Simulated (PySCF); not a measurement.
## NMR shielding calculation, with input and output: C4H4F2

C4H4F2, computed with GIAO WP04/pcSseg-2 NMR shielding, non-relativistic, gas phase (PySCF 2.14.0).

The geometry comes from this level: PBE0-D3(BJ)/def2-SVP. Figures and captions count atoms from 1; the log counts them from 0 in places.

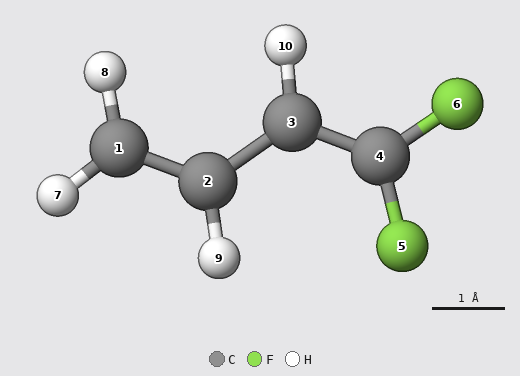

**Figure 1.** The input geometry (ball-and-stick view, seen on its broad side; atoms are numbered from 1 in the order of the input).

## The input
```
{"job": {"kind": "nmr", "xc": "WP04", "basis": "pcSseg-2", "pop": false}, "charge": 0, "multiplicity": 1}
C      1.859401    -0.312986     0.118452
C      0.611069    -0.248021    -0.364809
C     -0.527412     0.240200     0.389288
C     -1.768369     0.301396    -0.098042
F     -2.119960    -0.072303    -1.303912
F     -2.807150     0.742716     0.565390
H      2.685310    -0.686094    -0.490682
H      2.094341     0.004756     1.138712
H      0.415464    -0.576182    -1.391229
H     -0.393681     0.584974     1.416469
```

The first line tells a small driver script what to run in PySCF; the rest is the geometry in Å.

Run on 1 CPU thread, shared host.

Launch command:
```bash
OMP_NUM_THREADS=1 python <driver script> task.json out
```

## Output
```
coarse grid: 9000 points
cycle   1  E = -361.6051470832  dE =  8.494e-01  |g| = 1.098e+00  |ddm| = 2.446e+00
cycle   2  E = -361.2276169207  dE =  3.775e-01  |g| = 1.787e+00  |ddm| = 1.398e+00
cycle   3  E = -361.7847032274  dE = -5.571e-01  |g| = 2.752e-01  |ddm| = 1.008e+00
cycle   4  E = -361.8018457281  dE = -1.714e-02  |g| = 1.241e-01  |ddm| = 3.035e-01
cycle   5  E = -361.8054610057  dE = -3.615e-03  |g| = 4.484e-02  |ddm| = 1.009e-01
cycle   6  E = -361.8059092532  dE = -4.482e-04  |g| = 6.539e-03  |ddm| = 2.988e-02
cycle   7  E = -361.8059136509  dE = -4.398e-06  |g| = 4.296e-03  |ddm| = 5.471e-03
cycle   8  E = -361.8059181544  dE = -4.504e-06  |g| = 5.595e-04  |ddm| = 2.842e-03
final grid: 89528 points
cycle   9  E = -361.8062024921  dE = -1.344e-04  |g| = 6.457e-03  |ddm| = 5.479e-02
cycle  10  E = -361.8061925909  dE =  9.901e-06  |g| = 9.402e-03  |ddm| = 9.427e-03
cycle  11  E = -361.8062109906  dE = -1.840e-05  |g| = 1.884e-03  |ddm| = 6.021e-03
cycle  12  E = -361.8062117261  dE = -7.355e-07  |g| = 5.332e-04  |ddm| = 1.523e-03
cycle  13  E = -361.8062117736  dE = -4.747e-08  |g| = 2.872e-04  |ddm| = 4.266e-04
cycle  14  E = -361.8062117892  dE = -1.562e-08  |g| = 5.385e-05  |ddm| = 1.777e-04
cycle  15  E = -361.8062117899  dE = -7.076e-10  |g| = 2.517e-05  |ddm| = 5.341e-05
```

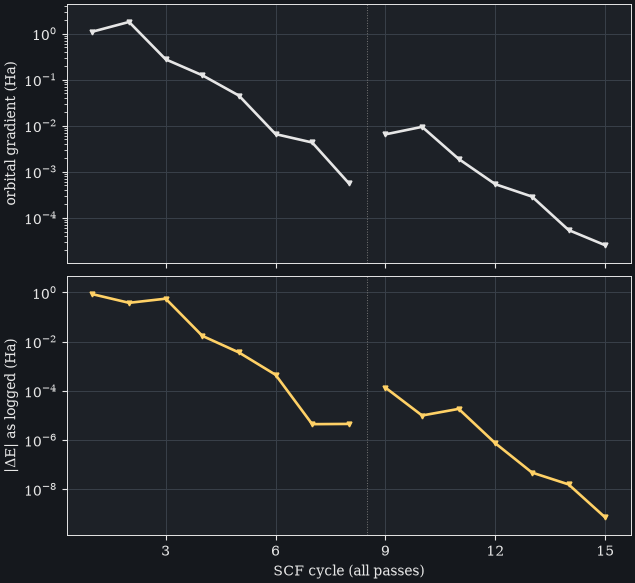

**Figure 2.** Convergence of the self-consistent field: orbital gradient and size of the energy change against the SCF cycle. The dotted line marks the change from a coarse to the final integration grid. The first 8 cycles use a coarse grid, the final grid takes over at cycle 9, and the field converges after 15 cycles in all.

```
converged SCF energy = -361.8062117899

GIAO shielding tensors (ppm)
atom      isotropic    diamagn.    paramagn.     s11        s22        s33       span
  0 C       47.866     252.970    -205.104    -62.219     58.411    147.406    209.626
  1 C       34.710     252.412    -217.702    -86.387     38.636    151.880    238.266
  2 C       78.612     253.684    -175.072     15.915     85.008    134.913    118.998
  3 C        0.068     252.817    -252.749    -82.348     34.118     48.434    130.781
  4 F      263.116     472.324    -209.207    208.771    277.353    303.225     94.455
  5 F      266.046     468.704    -202.658    230.956    247.644    319.538     88.582
  6 H       26.555      29.775      -3.220     24.243     25.604     29.818      5.575
  7 H       26.515      31.417      -4.903     23.707     25.755     30.083      6.376
  8 H       25.265      31.853      -6.588     23.100     23.351     29.343      6.243
  9 H       26.622      31.749      -5.128     24.314     25.785     29.766      5.452
```

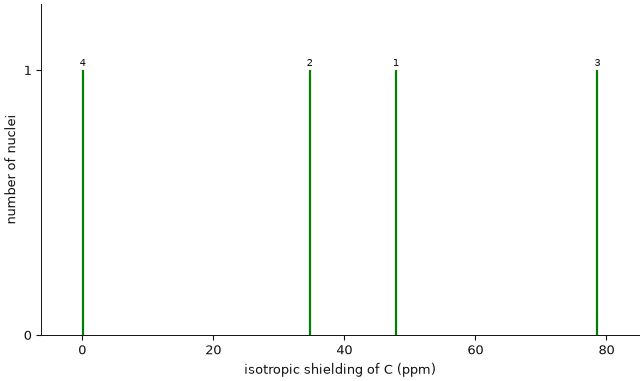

**Figure 3.** Isotropic shieldings of the carbon nuclei in this fixed geometry, labelled by atom number; shielding grows to the right, so chemical shift grows to the left. The least shielded is C4 (0.1 ppm), the most shielded C3 (78.6 ppm).

## Summary

- outcome: converged
- total energy: −361.806212 hartree
- HOMO: −7.95 eV
- LUMO: −3.00 eV
- dipole moment: 1.32 D
- isotropic shielding, C: 0.1 to 78.6 ppm
- isotropic shielding, F: 263.1 to 266.0 ppm
- isotropic shielding, H: 25.3 to 26.6 ppm
- wall time: 24 s
- peak memory: 1 GiB

Hardware used: one thread of Arm Neoverse V2. The machine was shared with other jobs.
